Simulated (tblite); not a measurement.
## Frequency calculation, with input and output: C4H14N2Si3

The run: frequency calculation of C4H14N2Si3, SMILES C[SiH2]N([SiH3])[SiH2]CCC#N. Method and program: GFN2-xTB harmonic vibrations, gas phase (tblite 0.8.0).

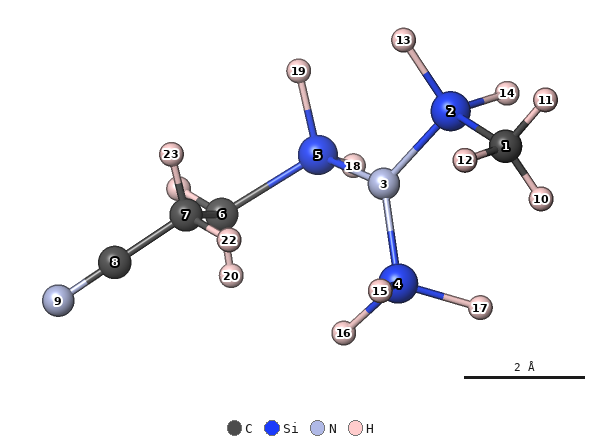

Figure 1. The structure as given in the input (ball-and-stick view, seen at a tilt; atoms are numbered from 1 in the order of the input). Bond lengths as drawn: C–C 1.44 to 1.53 Å, C–H 1.09 Å, C–N 1.14 Å, C–Si 1.89 to 1.90 Å, H–Si 1.46 to 1.47 Å and N–Si 1.74 to 1.75 Å.

### Input file
```
{"job": {"kind": "ir", "xc": "GFN2-xTB", "basis": "xTB"}, "charge": 0, "multiplicity": 1}
C     -3.231989     1.175368     0.629659
Si    -2.170384    -0.343734     1.001570
N     -0.738466    -0.382372    -0.008939
Si    -0.718423     0.518285    -1.509934
Si     0.467551    -1.573209     0.389351
C      2.203958    -0.986652    -0.118144
C      2.509847     0.424164     0.390611
C      3.813371     0.847781    -0.046960
N      4.853853     1.152756    -0.411647
H     -3.589633     1.177668    -0.394838
H     -4.100110     1.188762     1.281100
H     -2.685106     2.098957     0.790935
H     -1.711751    -0.301543     2.393864
H     -2.935459    -1.575489     0.764229
H     -0.679792     1.945929    -1.173793
H      0.475651     0.144611    -2.263526
H     -1.910206     0.205015    -2.300242
H      0.185550    -2.850906    -0.274889
H      0.448471    -1.729084     1.847054
H      2.318648    -1.007364    -1.201679
H      2.944116    -1.680551     0.281813
H      1.765731     1.128112     0.006853
H      2.479819     0.450480     1.483507
```

The first line tells a small driver script what to run in tblite; the rest is the geometry in Å.

Machine: 1 CPU thread, shared host.

Launched with:
```bash
OMP_NUM_THREADS=1 python <driver script> task.json out
```

### What the program printed
```
mode    cm-1     km/mol
  1      11.3      0.67
  2      17.9      0.22
  3      43.5      5.30
  4      89.9      2.06
  5     113.4      0.53
  6     128.3      5.38
  7     152.6      0.66
  8     157.0      2.68
  9     164.5      0.66
 10     191.3      0.26
 11     203.2      2.29
 12     225.8      1.46
 13     287.9      2.49
 14     387.3      3.09
 15     464.0     10.05
 16     479.0      7.17
 17     487.9     65.13
 18     517.4     28.07
 19     575.4     38.94
 20     583.4     40.72
 21     591.2     38.22
 22     634.8     57.16
 23     686.7    183.31
 24     695.7    110.44
 25     743.6    122.34
 26     759.2     48.14
 27     763.5     16.09
 28     778.4     50.30
 29     783.5    327.07
 30     787.4    246.86
 31     797.1    171.36
 32     819.8    311.42
 33     828.0    446.21
 34     846.0     76.11
 35     898.2      8.67
 36     942.8    686.32
 37     980.2    473.21
 38     985.1     15.49
 39    1067.6      2.93
 40    1096.8     14.43
 41    1209.4     32.52
 42    1243.0      3.19
 43    1314.6      0.39
 44    1372.4     19.82
 45    1426.5      2.89
 46    1483.9      0.93
 47    1489.0      5.48
 48    1489.6      0.44
 49    2196.1    143.24
 50    2211.2     91.43
 51    2220.8    599.00
 52    2228.2    210.81
 53    2240.4    541.59
 54    2247.0    386.36
 55    2274.7    284.43
 56    2407.7    249.14
 57    2950.6      9.62
 58    2962.4     14.60
 59    2987.6     55.26
 60    3004.3     23.06
 61    3044.2     29.76
 62    3047.6     41.94
 63    3049.9      7.06
```

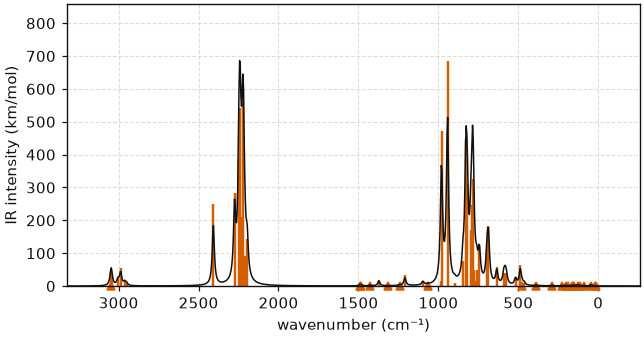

Figure 2. Harmonic infrared spectrum, unscaled: sticks (degenerate modes added up, dark ones marked on the axis) with a Lorentzian envelope of 16 cm⁻¹ full width, scaled to the tallest stick. 63 modes from 11 to 3050 cm⁻¹, none imaginary. The strongest line is at 943 cm⁻¹ (686 km/mol).

### Key numbers

| quantity | value |
| --- | --- |
| outcome | converged |
| total energy | −728.2557 eV |
| zero-point energy | 102.7400 kcal/mol |
| wall time | 1.5 s |
| peak memory | 0.18 GiB |

Hardware: one thread of Arm Neoverse V1. The machine was shared with other jobs.
